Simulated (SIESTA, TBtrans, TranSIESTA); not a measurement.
# Transport through Mo chain with one bond drawn out by 0.3 Å, first of a series, part 3 of 3

How does the conductance change along a series of junctions, the first being Mo chain with one bond drawn out by 0.3 Å? The current runs along the third cell vector; the first and last atoms are layers of the leads.

SIESTA 5.4.2, TranSIESTA 5.4.2 and TBtrans 5.4.2; PBE, numerical atomic orbitals (SZP), PseudoDojo norm-conserving files converted to PSML; Green functions with half-infinite leads (the session's first sound run).

So far, transmission at the Fermi level: step 4 (T(E) at 0 V, case stretch 0.3 Å) 4.93; step 6 (another cell, case stretch 0.7 Å) 2.62; step 8 (another cell, case stretch 1.2 Å) 1.36.

### Step 10. Transmission at zero bias, case stretch 1.8 Å

This step: PBE, numerical atomic orbitals (SZP), PseudoDojo norm-conserving files converted to PSML; open system by non-equilibrium Green functions (TBtrans 5.4.2).

Contents of TBT.fdf:

```
TS.Voltage 0 eV
%block TBT.k
  1 0 0 0.0
  0 1 0 0.0
  0 0 1 0.0
%endblock TBT.k
%block TBT.Contour.line
  from -2.0125 eV to 2.0125 eV
  delta 0.025 eV
  method mid-rule
%endblock TBT.Contour.line
TBT.T.Bulk true
TBT.DOS.Gf true
TBT.T.Eig 3
TBT.Elecs.Eta 0.0001 eV
TBT.DOS.A true
TBT.Current.Orb true
%include DEV.fdf
```

On the command line:

```
$ OMP_NUM_THREADS=1 mpirun -n 2 tbtrans TBT.fdf > s3.tbt0.out
```

The program printed:

```text
[set-up: chosen lines alone; mixer, timer, moment and ruler lines and repeats of a warning are left out throughout]
                           *  WELCOME TO TBtrans  *
reinit: Reading from file TBT.fdf
reinit: System Label: DEV
tbt: Number of transport k-points = 1
tbt: Electronic temperature (reference)             =  300.0000 K
tbt: No applied bias
tbt:           >> Electrodes <<
tbt: >> Left
tbt:   Chemical shift                               =    0.000000 eV
tbt:   Electronic temperature                       =  300.000000 K
[...]
tbt:   Chemical shift                               =    0.000000 eV
tbt:   Electronic temperature                       =  300.000000 K
tbt:   Electrode self-energy imaginary Eta          =  0.1000E-03 eV
ts:              >> TBtrans contour <<
 Left principal cell is perfect!
 Right principal cell is perfect!
Region (4): [A]-device
  [ 5 -- 8 ]
  [ 1 -- 4 ]
  [ 5 -- 7 ]
  [ 9 -- 12 ]
  [ 6 -- 8 ]
Region (3): [TRI] device region
tbt: [memory] sum of electrode and sparse: 528.750 kB
tbt: Estimated file size of DEV.TBT.nc: 1.338 MB
[...]
Currents (ensure entire Fermi function window):
Left -> Right, V [V] / I [A]:  0.00000     V /  0.00000     A
Left -> Right, V [V] / P [W]:  0.00000     V /  0.00000     W
```

Run time: 2.2 s. Hardware: 2 MPI ranks of Arm Neoverse V2, shared host; peak memory 0.2 GiB.

One spin. Transmission against energy, zero at the Fermi level:

```tsv
energy (eV)	transmission
-2.000	0.0960
-1.800	0.116
-1.600	0.145
-1.400	0.335
-1.200	0.474
-1.000	0.597
-0.800	0.702
-0.600	0.784
-0.400	0.844
-0.200	0.886
0.000	0.914
0.200	0.935
0.400	0.953
0.600	0.970
0.800	0.988
1.000	1.01
1.200	1.02
1.400	1.04
1.600	1.06
1.800	1.08
2.000	1.07
```

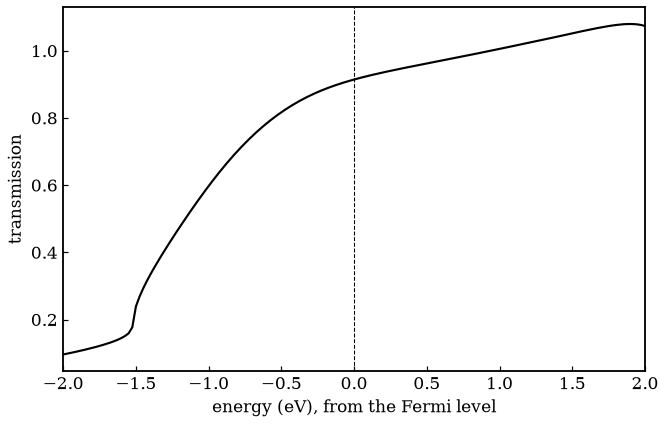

Transmission, plotted against energy.

The conductance is 0.914 G0, 0.19 times that of the case stretch 0.3 Å. The largest eigenchannels at the Fermi level pass 0.87, 0.019 and 0.019.

### Step 11. The junction at zero bias, case stretch 2.5 Å

This step: PBE, numerical atomic orbitals (SZP), PseudoDojo norm-conserving files converted to PSML; open system by non-equilibrium Green functions (TranSIESTA 5.4.2).

Changed here: stretch 2.5 Å.

Contents of DEV.fdf:

```
SystemLabel DEV
NumberOfAtoms 12
NumberOfSpecies 1
%block ChemicalSpeciesLabel
  1 42 Mo
%endblock ChemicalSpeciesLabel
LatticeConstant 1.0 Ang
%block LatticeVectors
  9.000000 0.000000 0.000000
  0.000000 9.000000 0.000000
  0.000000 0.000000 29.500000
%endblock LatticeVectors
AtomicCoordinatesFormat Ang
%block AtomicCoordinatesAndAtomicSpecies
  4.500000 4.500000 1.125000 1
  4.500000 4.500000 3.375000 1
  4.500000 4.500000 5.625000 1
  4.500000 4.500000 7.875000 1
  4.500000 4.500000 10.125000 1
  4.500000 4.500000 12.375000 1
  4.500000 4.500000 17.125000 1
  4.500000 4.500000 19.375000 1
  4.500000 4.500000 21.625000 1
  4.500000 4.500000 23.875000 1
  4.500000 4.500000 26.125000 1
  4.500000 4.500000 28.375000 1
%endblock AtomicCoordinatesAndAtomicSpecies
XC.Functional GGA
XC.Authors PBE
PAO.BasisSize SZP
PAO.EnergyShift 0.01 Ry
PAO.SplitNorm 0.15
Mesh.Cutoff 300 Ry
ElectronicTemperature 300 K
Spin non-polarized
MaxSCFIterations 200
SCF.MustConverge true
SCF.DM.Tolerance 0.002
SCF.H.Tolerance 0.03 eV
TS.SCF.DM.Tolerance 0.0001
TS.SCF.H.Tolerance 2.205e-04 Ry
SCF.Mixer.Method Pulay
SCF.Mixer.Weight 0.1
SCF.Mixer.History 10
WriteMullikenPop 1
%block kgrid.MonkhorstPack
  1 0 0 0.0
  0 1 0 0.0
  0 0 6 0.0
%endblock kgrid.MonkhorstPack
%block TS.Elecs
  Left
  Right
%endblock TS.Elecs
%block TS.Elec.Left
  HS ELEC.TSHS
  DM-init bulk
  chemical-potential Left
  semi-inf-direction -A3
  electrode-position 1
  bulk true
  Eta 0.0001 eV
  Out-of-core true
  tbt.Out-of-core false
%endblock TS.Elec.Left
%block TS.Elec.Right
  HS ELEC.TSHS
  DM-init bulk
  chemical-potential Right
  semi-inf-direction +A3
  electrode-position end -1
  bulk true
  Eta 0.0001 eV
  Out-of-core true
  tbt.Out-of-core false
%endblock TS.Elec.Right
%block TS.ChemPots
  Left
  Right
%endblock TS.ChemPots
%block TS.ChemPot.Left
  mu V/2
  contour.eq
    begin
      C-Left
      T-Left
    end
%endblock TS.ChemPot.Left
%block TS.Contour.C-Left
  part circle
  from -80.0 eV + V/2 to -10 kT + V/2
  points 40
  method g-legendre
%endblock TS.Contour.C-Left
%block TS.Contour.T-Left
  part tail
  from prev to inf
  points 10
  method g-fermi
%endblock TS.Contour.T-Left
%block TS.ChemPot.Right
  mu -V/2
  contour.eq
    begin
      C-Right
      T-Right
    end
%endblock TS.ChemPot.Right
%block TS.Contour.C-Right
  part circle
  from -80.0 eV - V/2 to -10 kT - V/2
  points 40
  method g-legendre
%endblock TS.Contour.C-Right
%block TS.Contour.T-Right
  part tail
  from prev to inf
  points 10
  method g-fermi
%endblock TS.Contour.T-Right
TS.Elecs.Neglect.Principal true
TS.Contours.Eq.Pole 2.5 eV
%block TS.Contours.nEq
  neq
%endblock TS.Contours.nEq
%block TS.Contour.nEq.neq
  part line
  from -|V|/2 - 5 kT to |V|/2 + 5 kT
  delta 0.02 eV
  method mid-rule
%endblock TS.Contour.nEq.neq
SaveElectrostaticPotential true
DM.UseSaveDM true
SolutionMethod transiesta
TS.Voltage 0 eV
TS.SCF.dQ.Converge false
TS.Contours.nEq.Eta 0.005 eV
```

On the command line:

```
$ OMP_NUM_THREADS=1 mpirun -n 2 siesta DEV.fdf > s4.scf0.out
```

The program printed:

```text
[...]
initatomlists: Number of atoms, orbitals, and projectors:     12   156   216
siesta: k-grid: Number of k-points = 4
ts: Voltage                                         =    0.0000 Volts
Attempting to read DM, EDM from TSDE file... Failed...
Attempting to read DM from file... Failed...
InitMesh: MESH = 96 x 96 x 320 = 2949120
[...]
iscf     Eharris(eV)        E_KS(eV)     FreeEng(eV)     dDmax    Ef(eV) dHmax(eV)
[...]
ts-scf:   12   -29627.112957   -29627.018679   -29627.018679  0.001825 -3.930214  0.113439
[...]
ts-q:    55.145    55.163     0.848    55.163     0.848  0.424E-02
ts-scf:   15   -29626.968925   -29626.968501   -29626.968501  0.000044 -3.930214  0.000739
[...]
SCF Convergence by DM+H criterion
max |DM_out - DM_in|         :     0.0000440507
max |H_out - H_in|      (eV) :     0.0007393774
     Q(TS) - Q(dev)          :     0.0042412512
SCF cycle converged after 15 iterations
Total charge                  [Q]  :    168.00424
Excess charge                [dQ]  :  4.24125E-03
siesta:         Total =  -22874.724349
siesta:         Fermi =      -3.930214
dhscf: Vacuum level (max, mean) =   -0.012523   -0.099544 eV
Job completed
```

The job ended after 51 s (2 MPI ranks; peak memory 0.77 GiB).

The open region is not held to a fixed charge; it ends 0.0042 electron over neutrality, which is small. The largest force on an atom between the electrode layers and over 3 Å from them is 3.4 eV/Å, so this geometry lies far from its minimum at this level.

### Step 12. Transmission at zero bias, case stretch 2.5 Å

This step: PBE, numerical atomic orbitals (SZP), PseudoDojo norm-conserving files converted to PSML; open system by non-equilibrium Green functions (TBtrans 5.4.2).

TBT.fdf is that of step 10.

On the command line:

```
$ OMP_NUM_THREADS=1 mpirun -n 2 tbtrans TBT.fdf > s4.tbt0.out
```

The program printed:

```text
[set-up: chosen lines alone; mixer, timer, moment and ruler lines and repeats of a warning are left out throughout]
                           *  WELCOME TO TBtrans  *
reinit: Reading from file TBT.fdf
reinit: System Label: DEV
tbt: Number of transport k-points = 1
tbt: Electronic temperature (reference)             =  300.0000 K
tbt: No applied bias
tbt:           >> Electrodes <<
tbt: >> Left
tbt:   Chemical shift                               =    0.000000 eV
tbt:   Electronic temperature                       =  300.000000 K
[...]
tbt:   Chemical shift                               =    0.000000 eV
tbt:   Electronic temperature                       =  300.000000 K
tbt:   Electrode self-energy imaginary Eta          =  0.1000E-03 eV
ts:              >> TBtrans contour <<
 Left principal cell is perfect!
 Right principal cell is perfect!
Region (4): [A]-device
  [ 5 -- 8 ]
  [ 1 -- 4 ]
  [ 5 -- 7 ]
  [ 9 -- 12 ]
  [ 6 -- 8 ]
Region (3): [TRI] device region
tbt: [memory] sum of electrode and sparse: 527.734 kB
tbt: Estimated file size of DEV.TBT.nc: 1.326 MB
[...]
Currents (ensure entire Fermi function window):
Left -> Right, V [V] / I [A]:  0.00000     V /  0.00000     A
Left -> Right, V [V] / P [W]:  0.00000     V /  0.00000     W
```

It took 2.2 s on 2 MPI ranks; peak memory 0.2 GiB.

One spin. Table of transmission by energy, zero at the Fermi level:

```tsv
energy (eV)	transmission
-2.000	0.0198
-1.500	0.0551
-1.000	0.197
-0.500	0.369
0.000	0.498
0.500	0.578
1.000	0.649
1.500	0.723
2.000	0.787
```

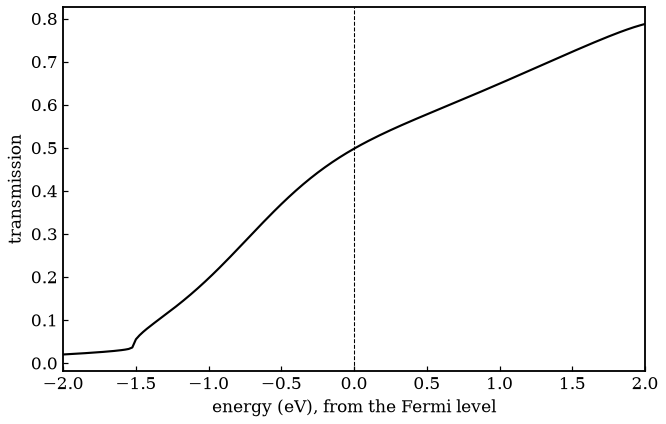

Transmission against energy.

The conductance is 0.498 G0, 0.10 times that of the case stretch 0.3 Å. At the Fermi level one eigenchannel carries it, with T = 0.50.

### Step 13. The junction at zero bias, case stretch 3.2 Å

This step: PBE, numerical atomic orbitals (SZP), PseudoDojo norm-conserving files converted to PSML; open system by non-equilibrium Green functions (TranSIESTA 5.4.2).

Changed here: stretch 3.2 Å.

DEV.fdf, as its differences from that of step 11:

```diff
@@ -10,3 +10,3 @@
   0.000000 9.000000 0.000000
-  0.000000 0.000000 29.500000
+  0.000000 0.000000 30.200000
 %endblock LatticeVectors
@@ -20,8 +20,8 @@
   4.500000 4.500000 12.375000 1
-  4.500000 4.500000 17.125000 1
-  4.500000 4.500000 19.375000 1
-  4.500000 4.500000 21.625000 1
-  4.500000 4.500000 23.875000 1
-  4.500000 4.500000 26.125000 1
-  4.500000 4.500000 28.375000 1
+  4.500000 4.500000 17.825000 1
+  4.500000 4.500000 20.075000 1
+  4.500000 4.500000 22.325000 1
+  4.500000 4.500000 24.575000 1
+  4.500000 4.500000 26.825000 1
+  4.500000 4.500000 29.075000 1
 %endblock AtomicCoordinatesAndAtomicSpecies
@@ -48,3 +48,3 @@
   0 1 0 0.0
-  0 0 6 0.0
+  0 0 5 0.0
 %endblock kgrid.MonkhorstPack
```

On the command line:

```
$ OMP_NUM_THREADS=1 mpirun -n 2 siesta DEV.fdf > s5.scf0.out
```

The program printed:

```text
[...]
initatomlists: Number of atoms, orbitals, and projectors:     12   156   216
siesta: k-grid: Number of k-points = 3
ts: Voltage                                         =    0.0000 Volts
Attempting to read DM, EDM from TSDE file... Failed...
Attempting to read DM from file... Failed...
InitMesh: MESH = 96 x 96 x 320 = 2949120
[...]
iscf     Eharris(eV)        E_KS(eV)     FreeEng(eV)     dDmax    Ef(eV) dHmax(eV)
[...]
ts-scf:   13   -29627.184372   -29627.142470   -29627.142470  0.001323 -3.900336  0.003630
[...]
ts-q:    55.146    55.163     0.849    55.163     0.849  0.770E-02
ts-scf:   16   -29627.141039   -29627.140809   -29627.140809  0.000053 -3.900336  0.000478
[...]
SCF Convergence by DM+H criterion
max |DM_out - DM_in|         :     0.0000525914
max |H_out - H_in|      (eV) :     0.0004778376
     Q(TS) - Q(dev)          :     0.0077030309
SCF cycle converged after 16 iterations
Total charge                  [Q]  :    168.00770
Excess charge                [dQ]  :  7.70303E-03
siesta:         Total =  -22874.896656
siesta:         Fermi =      -3.900336
dhscf: Vacuum level (max, mean) =   -0.010277   -0.129623 eV
Job completed
```

Wall time 51 s (2 MPI ranks); peak memory 0.77 GiB.

The open region is not held to a fixed charge; it ends 0.0077 electron over neutrality, which is small. The largest force on an atom between the electrode layers and over 3 Å from them is 3.5 eV/Å, so this geometry lies far from its minimum at this level.

### Step 14. T(E) at 0 V, case stretch 3.2 Å

This step: PBE, numerical atomic orbitals (SZP), PseudoDojo norm-conserving files converted to PSML; open system by non-equilibrium Green functions (TBtrans 5.4.2).

TBT.fdf is that of step 12.

On the command line:

```
$ OMP_NUM_THREADS=1 mpirun -n 2 tbtrans TBT.fdf > s5.tbt0.out
```

The program printed:

```text
[set-up: chosen lines alone; mixer, timer, moment and ruler lines and repeats of a warning are left out throughout]
                           *  WELCOME TO TBtrans  *
reinit: Reading from file TBT.fdf
reinit: System Label: DEV
tbt: Number of transport k-points = 1
tbt: Electronic temperature (reference)             =  300.0000 K
tbt: No applied bias
tbt:           >> Electrodes <<
tbt: >> Left
tbt:   Chemical shift                               =    0.000000 eV
tbt:   Electronic temperature                       =  300.000000 K
[...]
tbt:   Chemical shift                               =    0.000000 eV
tbt:   Electronic temperature                       =  300.000000 K
tbt:   Electrode self-energy imaginary Eta          =  0.1000E-03 eV
ts:              >> TBtrans contour <<
 Left principal cell is perfect!
 Right principal cell is perfect!
Region (4): [A]-device
  [ 5 -- 8 ]
  [ 1 -- 4 ]
  [ 5 -- 6 ]
  [ 9 -- 12 ]
  [ 7 -- 8 ]
Region (3): [TRI] device region
tbt: [memory] sum of electrode and sparse: 510.812 kB
tbt: Estimated file size of DEV.TBT.nc: 1.150 MB
[...]
Currents (ensure entire Fermi function window):
Left -> Right, V [V] / I [A]:  0.00000     V /  0.00000     A
Left -> Right, V [V] / P [W]:  0.00000     V /  0.00000     W
```

Elapsed: 2.2 s, on 2 MPI ranks; peak memory 0.2 GiB.

One spin. Transmission against energy, zero at the Fermi level:

```tsv
energy (eV)	transmission
-2.000	0.00298
-1.800	0.00364
-1.600	0.00460
-1.400	0.0193
-1.200	0.0319
-1.000	0.0474
-0.800	0.0677
-0.600	0.0919
-0.400	0.118
-0.200	0.142
0.000	0.164
0.200	0.183
0.400	0.201
0.600	0.219
0.800	0.237
1.000	0.258
1.200	0.279
1.400	0.303
1.600	0.327
1.800	0.352
2.000	0.375
```

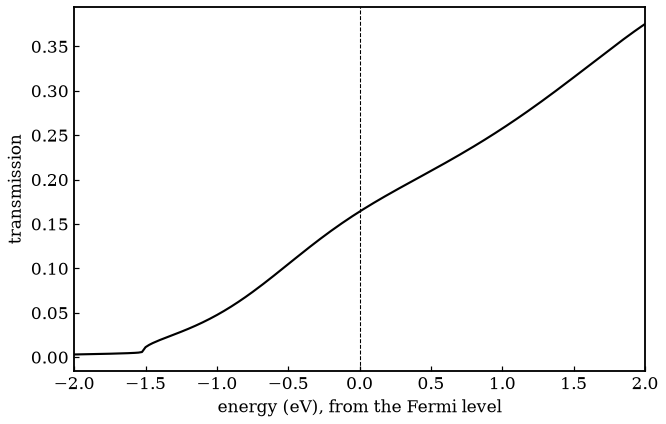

Transmission against energy.

The conductance is 0.164 G0, 0.033 times that of the case stretch 0.3 Å. At the Fermi level one eigenchannel carries it, with T = 0.16. The thermopower is negative, since T(E) rises through the Fermi level.

### Step 15. The series together

Results by setting:

```tsv
case	conductance (G₀)	thermopower (μV/K)
stretch 0.3 Å	4.924	0.2258
stretch 0.7 Å	2.617	0.2061
stretch 1.2 Å	1.358	-0.3043
stretch 1.8 Å	0.9140	-0.9664
stretch 2.5 Å	0.4976	-2.843
stretch 3.2 Å	0.1639	-4.554
```

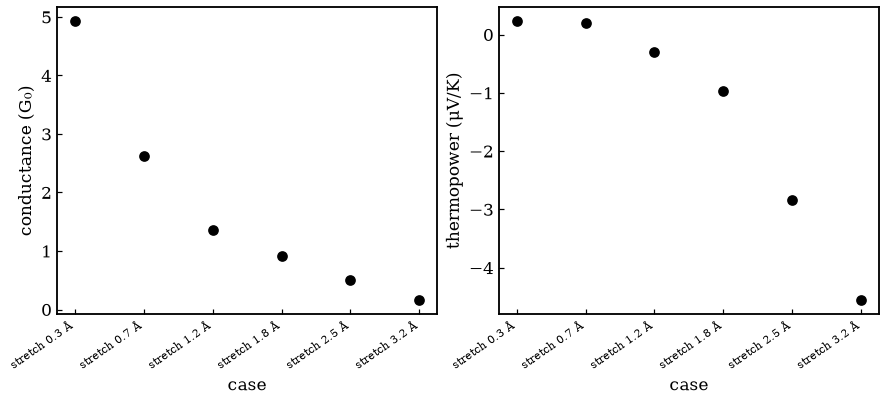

The series as plots.

The runs together. Transmission against energy, zero at the Fermi level:

```tsv
energy (eV)	stretch 0.3 Å	stretch 0.7 Å	stretch 1.2 Å	stretch 1.8 Å	stretch 2.5 Å	stretch 3.2 Å
-2.000	2.27	1.07	0.372	0.0960	0.0198	0.00298
-1.500	2.62	1.49	0.761	0.239	0.0551	0.0112
-1.000	3.23	1.81	1.10	0.597	0.197	0.0474
-0.500	4.60	2.29	1.26	0.817	0.369	0.105
-0.100	4.93	2.62	1.35	0.901	0.478	0.153
0.000	4.93	2.62	1.36	0.914	0.498	0.164
0.500	4.74	2.53	1.38	0.962	0.578	0.210
1.000	4.47	2.49	1.42	1.01	0.649	0.258
1.500	3.53	2.41	1.46	1.05	0.723	0.315
2.000	3.55	2.46	1.47	1.07	0.787	0.375
```

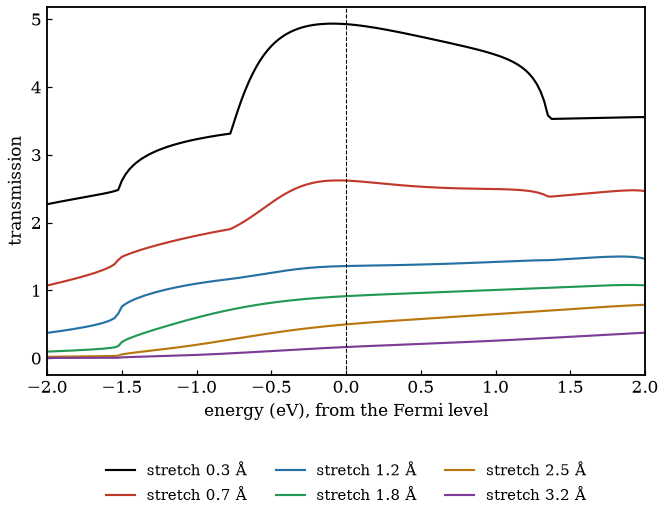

Transmission, plotted against energy.

### Step 16. The series

This step: conductance over a series of junctions (SIESTA post-processed).

The members are gathered to read the trend.

Table of conductance by stretch:

```tsv
stretch (Å)	conductance (G0 = 2e²/h, a cell)
0.30	4.92
0.70	2.62
1.20	1.36
1.80	0.914
2.50	0.498
3.20	0.164
```

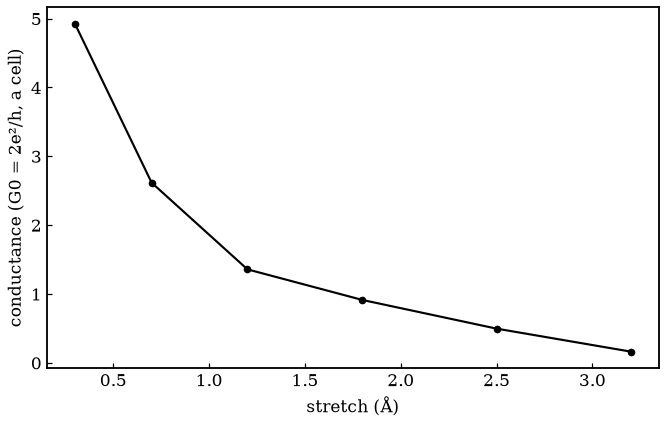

Conductance against stretch.

Thermopower against stretch:

```tsv
stretch (Å)	thermopower (μV/K)
0.30	0.226
0.70	0.206
1.20	-0.304
1.80	-0.966
2.50	-2.84
3.20	-4.55
```

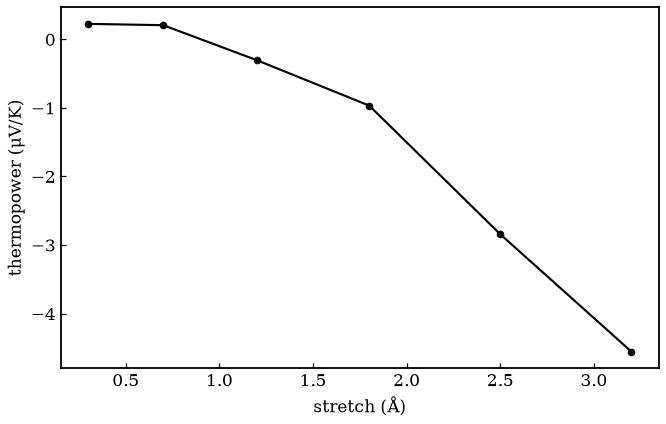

Thermopower against stretch.

### Step 17. Results

```json
{"conductance, stretch 0.3 Å": "4.92 G₀", "conductance, stretch 3.2 Å": "0.164 G₀"}
```

The conductance goes from 4.92 to 0.164 G0 as the stretch goes from 0.3 to 3.2 Å, falling at every step. In the case stretch 0.3 Å the junction passes 82 % of what the lead's channels allow. The geometry stands as built, unrelaxed; at zero bias the first case bears forces up to 0.50 eV/Å on atoms away from the electrode layers. No spin polarisation was allowed, although thin structures of Mo can carry moments. The leads are evenly spaced chains of single atoms, an idealisation: real ones can dimerise or buckle, and some carry moments. Of the session's 19 records, 5 are not shown: repeated electrode runs and relaxations, cycles of the same form as earlier ones, some side tests of settings, or summaries that rest on unsound runs.

[Logs are printed without paths, hosts, clocks, repeated set-up lines and the standing remarks that a program may print on its own settings, such as how far it seeks lower states.]

[Hosts, paths, dates, database ids (printed as entryN), source tags and the programs' standing remarks are cut or masked in the printed files.]

[The hand estimate by Mott's formula is printed only where it lies within 25 % of the full integral.]
